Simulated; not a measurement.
CH$_{2}$ClFSi

```xyz
6

C    -0.2753    0.5862    0.4318
Si    0.2188   -0.9383   -0.0638
F     1.4088   -1.7581    0.5746
Cl   -0.5733   -2.0397   -1.5477
H     0.2156    1.1035    1.2450
H    -1.1025    1.0764   -0.0633
```

Geometry: PBE0-D4/def2-TZVP.

Method: RKS PBE0-D4/def2-TZVPP.

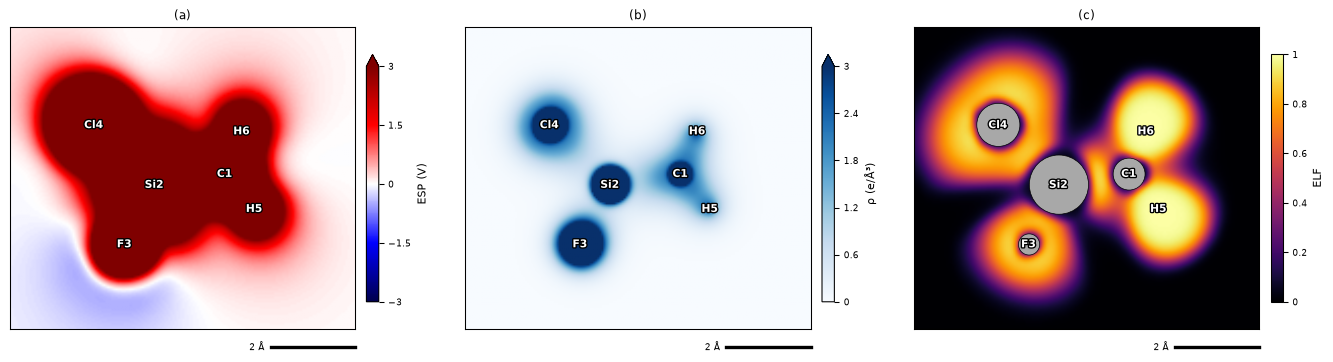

Figure 1. (a) electrostatic potential; (b) electron density; (c) ELF on the molecular plane. Grey discs cover the atomic cores in the ELF map.

**What does the map show?**

The section cuts through C, Si, F, Cl and H sites. Si–F (1.58 Å): ρ at the midpoint is about 1.2 e/Å³; the ELF peaks at about 0.85 in the valence shell of F, 0.6 Å from its nucleus, and is about 0.55 at the midpoint. C–Si (1.68 Å): the density is about 1.2 e/Å³ at the midpoint; the ELF peaks at about 0.90 between the atoms; localised, covalent bonding. Si–Cl (2.01 Å): the density is about 0.98 e/Å³ at the midpoint; the ELF peaks at about 0.85 between the atoms (a shared but strongly polarised pair). C–H (1.08 Å): ρ at the midpoint is about 2 e/Å³; the ELF climbs to about 1 towards the hydrogen, as it does in any bond to H (a covalent bond by its length). The ELF also peaks beside F3 and Cl4, away from the bonds: lone-pair regions. In this plane, outside the dense part of the molecule, the potential is most negative (−0.5 V) near F3.

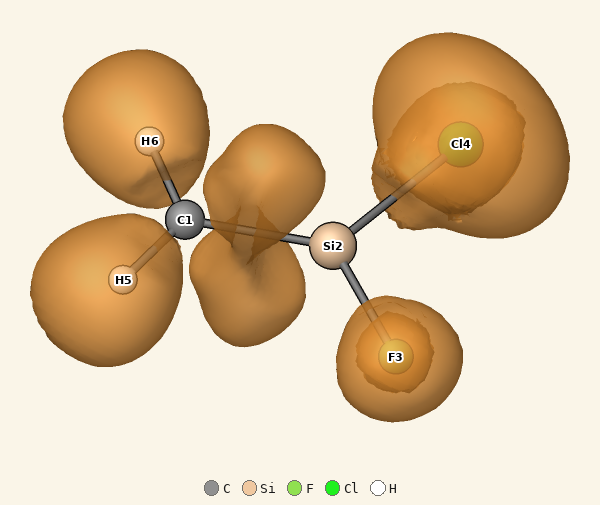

Figure 2. Isosurface of the ELF at 0.8 (orange), seen at a tilt. Core shells and regions of very low density are left out.

**Where are the electrons localised?**

The ELF exceeds this value in one region between bonded C–Si atoms (shared pairs), two regions around hydrogen nuclei, one region on Cl in which the atom's valence shell and bonds are merged and one region wrapped around F (its lone pairs, merged into a ring or cap).

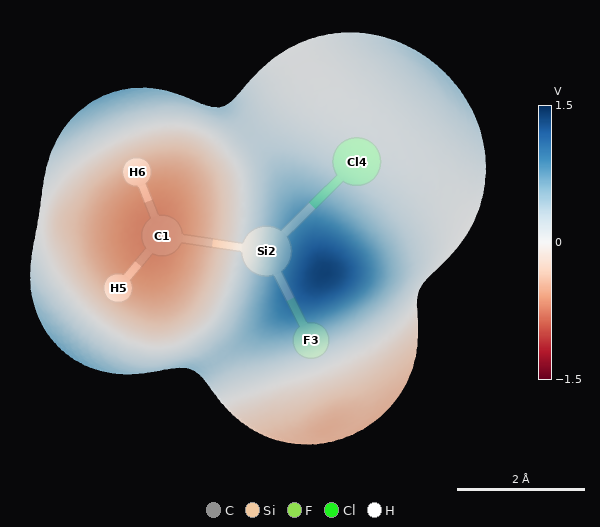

Figure 3. The electrostatic potential painted on the density surface at 0.001 e/bohr³, seen across its widest extent; the colour scale runs from red (negative) to blue (positive).

**Which sites attract a positive test charge, and which a negative one?**

A positive charge is drawn to the negative regions and a negative charge to the positive ones. The most negative region (about −0.7 V) lies over the π face of C1, the most positive (about +1.3 V) over Si2. Cl4 shows a σ-hole: about +0.5 V at the tip opposite its bond, against about +0.1 V on its flanks.

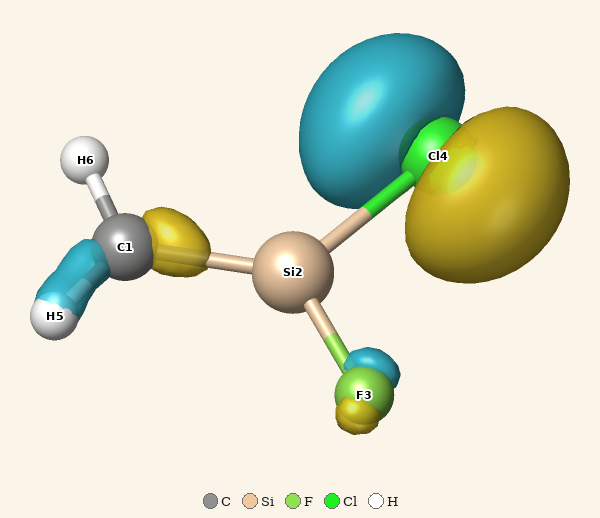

Figure 4. The HOMO−1 at ±0.2 Å⁻³ᐟ² (yellow and cyan are the two phases), seen at a tilt.

**Describe this orbital and give its energy.**

By Hirshfeld shares it lies mainly on Cl4 (about 80 %); it is symmetric in the molecular plane (an in-plane orbital: σ, lone-pair or in-plane π type); largely a lone pair of Cl4. Its energy is −10.22 eV.

The PBE0-D4/def2-TZVPP run behind this (6 atoms in its input) took 4.3 s (wall time) on 2 threads of Intel Xeon Platinum 8175M. Command: `dft run in.yaml --threads 2 --pin off --events-out ev --progress --plain --max-ram 4352MiB`. The host was shared, so the time is rough. The program was a development build.
